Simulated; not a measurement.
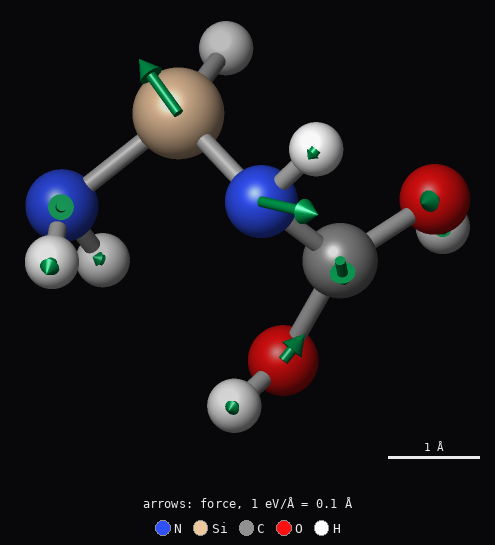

Starting geometry of CH6N2O2Si (coarse preliminary run) with the computed forces as green arrows. The picture is a ball-and-stick view, seen face on.

The start comes from a force field.

These are results of RKS PBE-D4/def2-SVP, not measurements. (force threshold 0.03 eV/Å; at most 200 steps)

What follows when this structure is relaxed?

Answer. It isn't relaxed: the largest force vector, on an N atom, is 9.57 eV/Å. The final displacements have little in common with the starting forces (cosine between the two patterns 0.12). After 20 accepted moves (22 points after the start) the energy has fallen by 4.865 eV. Largest force component: 8.9 eV/Å at the start, 0.0078 eV/Å at the end. The line search rejected the trial steps at points 12, 18 of the run, counted from 0. The atom that moves furthest after the best rigid fit is an H atom (1.59 Å). Largest moves by element: H 1.59 Å, O 0.97 Å, N 0.76 Å, Si 0.52 Å, C 0.48 Å. Near-neighbour distances that change, for instance: H–N 2.935 → 1.067 Å, H–O 0.949 → 1.683 Å, C–Si 2.423 → 2.913 Å, N–Si 1.693 → 2.022 Å. New bonds form: H–N (2.93 → 1.07 Å). Bonds break: H–O (0.95 → 1.68 Å). Among the angles between lasting bonds that change: N–Si–H 111.7° → 85.7°, N–Si–H 121.6° → 95.8°, Si–N–C 110.4° → 128.6°. The run took 35 s on 4 threads of Arm Neoverse V1, with other jobs on the host.
